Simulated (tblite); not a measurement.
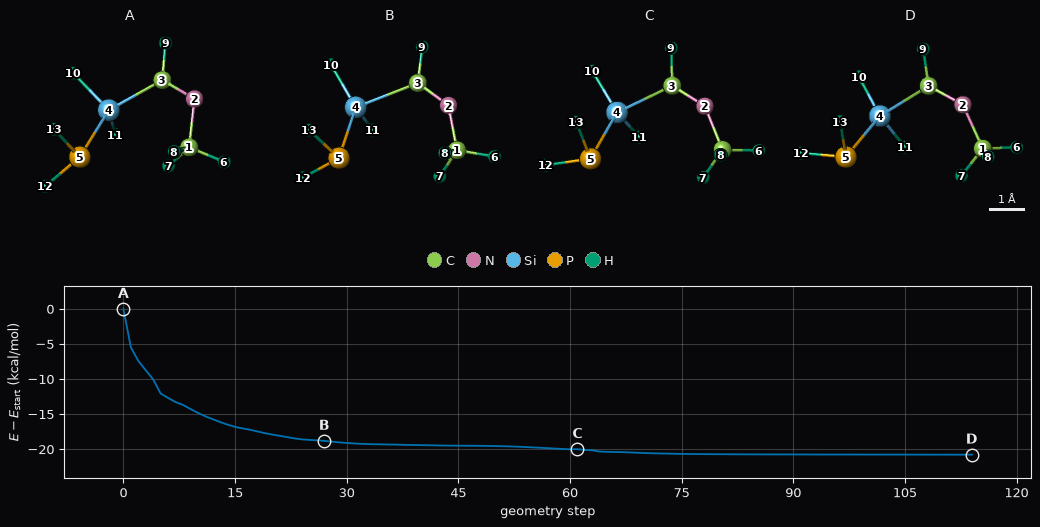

Frames of a relaxation of C2H8NPSi (charge +1, multiplicity 2), marked on the history of the run. The picture is a ball-and-stick view, seen from a free direction.

Theory: tblite, GFN2-xTB geometry optimisation, gas phase. 

> Describe the path.

After 114 geometry steps the energy has fallen by 20.8 kcal/mol. H12 moves most after the best rigid fit: 1.19 Å. By element the largest moves are H 1.19 Å, C 0.57 Å, N 0.42 Å, P 0.41 Å, Si 0.39 Å. Some distances before and after: C3–Si4 1.845 → 2.000 Å, P5–H12 1.452 → 1.390 Å, P5–H13 1.456 → 1.395 Å, Si4–P5 2.199 → 2.252 Å. Bond angles that change, for instance: C1–N2–C3 117.0° → 139.4°, P5–Si4–H10 106.1° → 125.5°, C3–Si4–P5 114.3° → 96.7°. Among other motions, groups turn about C3–Si4 by about 40°, C1–N2 by about 30°. Cost: 0.53 s on 1 thread of Arm Neoverse V2, on a shared host. From step 0 to 27: H7 moves most (0.48 Å), energy −18.8 kcal/mol. From step 27 to 61: H12 moves most (0.62 Å), energy −1.18 kcal/mol. From step 61 to 114: H9 moves most (0.38 Å), energy −0.79 kcal/mol.
